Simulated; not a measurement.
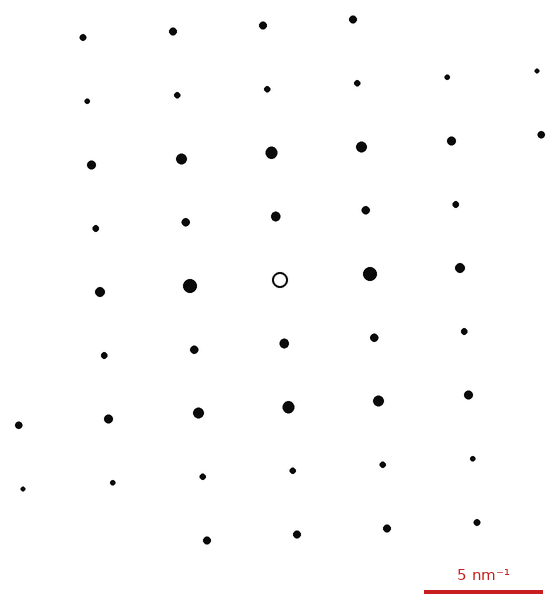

The pattern is a kinematic simulation for 100 kV electrons (no multiple scattering; isotropic B = 0.5 Å²).

It belongs to CmAs, space group Pm-3m (No. 221), a = 3.679 Å. Structure: the input geometry of an electronic-structure calculation (not necessarily at equilibrium); the starting structure was generated, so it need not be a known form of this composition.

Which low-index zone axis gives this pattern?

The spots form a rectangular net whose two shortest vectors correspond to d = 3.68 Å and 2.60 Å, 90.0° apart. They index as 0 0 1 and 1 -1 0, so the zone axis is [110] (or an equivalent direction of <110>).

List the strongest reflections.

Strongest reflections with d > 0.90 Å, one of each family (|F|² from tabulated Gaussian fits of the electron scattering factors, times a small damping for the curvature of the Ewald sphere):

| hkl | d (Å) | I (strongest = 100) |
| --- | --- | --- |
| 1 -1 0 | 2.602 | 100 |
| 0 0 2 | 1.840 | 54 |
| 1 -1 2 | 1.502 | 35 |
| 2 -2 0 | 1.301 | 25 |
| 0 0 1 | 3.679 | 22 |
| 2 -2 2 | 1.062 | 14 |

The PBE single point behind this (2 atoms in its input) took 11 s of wall time on 2 threads (processor not recorded). The program was a development build.
